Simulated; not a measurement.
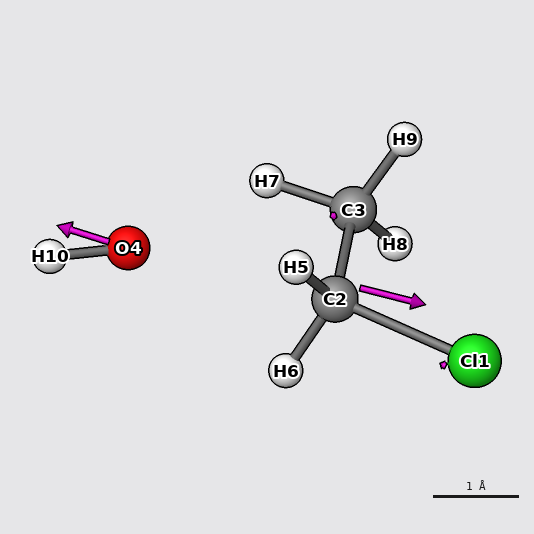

Arrows show the forces on the atoms, 2 Å of arrow for 1 eV/Å; forces under a tenth of the largest aren't drawn. The species has charge −1 and is a spin singlet. Level of theory: PBE0-D4/def2-SVPD.

Q: On which atom is the force largest, and how large is it?

A: On C2: 0.41 eV/Å.

Q: Along which bond is the force strongest?

A: Cl1–C2, now 1.888 Å: the forces pull its atoms together, so a first step downhill shortens it.

List the force components in the frame of the picture (x right, y up, z towards the viewer), in eV/Å.

```json
{"atom": "Cl1", "Fx": "−0.04", "Fy": "0.02", "Fz": "−0.01"}
{"atom": "C2", "Fx": "0.40", "Fy": "−0.10", "Fz": "0.05"}
{"atom": "C3", "Fx": "−0.04", "Fy": "−0.01", "Fz": "0.02"}
{"atom": "O4", "Fx": "−0.32", "Fy": "0.10", "Fz": "−0.05"}
{"atom": "H5", "Fx": "−0.01", "Fy": "0.01", "Fz": "0.00"}
{"atom": "H6", "Fx": "−0.01", "Fy": "0.00", "Fz": "0.00"}
{"atom": "H7", "Fx": "0.00", "Fy": "0.00", "Fz": "0.00"}
{"atom": "H8", "Fx": "−0.01", "Fy": "0.00", "Fz": "0.01"}
{"atom": "H9", "Fx": "0.00", "Fy": "0.00", "Fz": "0.00"}
{"atom": "H10", "Fx": "0.01", "Fy": "−0.01", "Fz": "0.00"}
```

Cost: the PBE0-D4/def2-SVPD run behind this (10 atoms in its input) took 66 s on 4 threads of virtual AMD Turin. The command was `dft run in.yaml --threads 4 --pin off --events-out ev --progress --plain --max-ram 9574MiB`. The host was shared, and the program was a development build.
